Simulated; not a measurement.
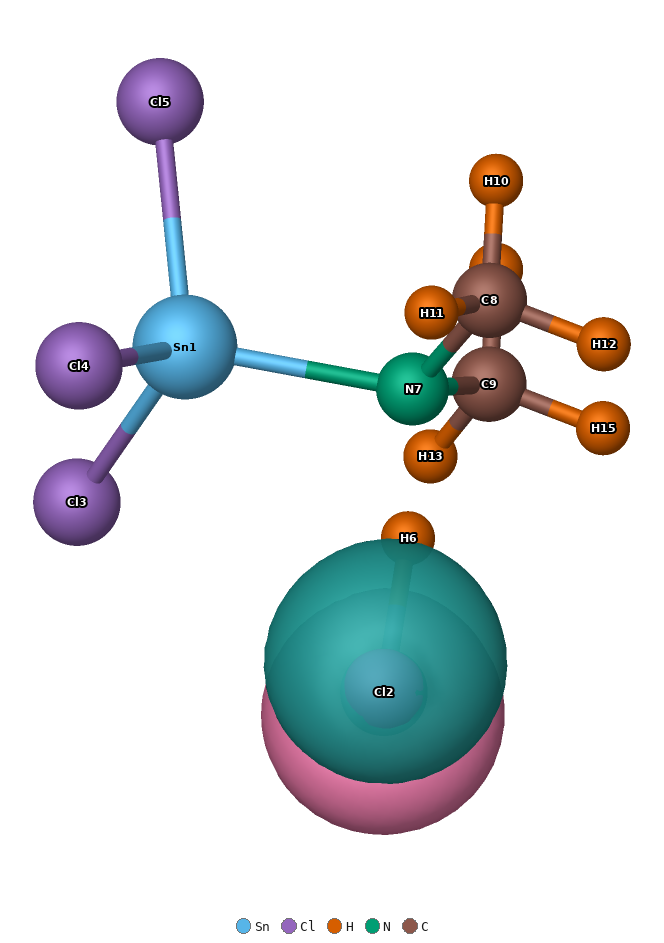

*C2H6Cl3NSn···HCl. The HOMO−1 at ±0.15 Å⁻³ᐟ² (teal and pink are the two phases), seen from one side.*

A transition-state structure; geometry: PBE0-D4/def2-TZVP; core potentials replace the inner electrons of Sn.

Method: RKS PBE0-D4/def2-TZVPP.

```xyz
15

Sn   -0.8626   -0.6098    1.4283
Cl    2.5853   -1.3935    0.4308
Cl   -1.1116   -2.8756    1.3398
Cl    0.1200    0.1192    3.3540
Cl   -2.9492    0.3602    1.2599
H     1.4122   -0.6297    0.0400
N     0.2153    0.0438   -0.1985
C     0.4906    1.4794   -0.1810
C    -0.3202   -0.4166   -1.4786
H    -0.4107    2.0773   -0.3503
H     0.9383    1.7608    0.7736
H     1.2134    1.7029   -0.9707
H    -0.4601   -1.4986   -1.4565
H    -1.2692    0.0676   -1.7302
H     0.4086   -0.1877   -2.2608
```

Where does this orbital lie, and at what energy?

Answer. By Hirshfeld shares it lies mainly on Cl2 (about 95 %); largely a lone pair of Cl2. Its energy is −7.83 eV.

Cost: the PBE0-D4/def2-TZVPP run behind this (15 atoms in its input) took 4.5 s (wall time) on one NVIDIA H100 GPU, with 4 threads of AMD EPYC 7R13. The host and GPU were shared with other jobs. The program was a development build.
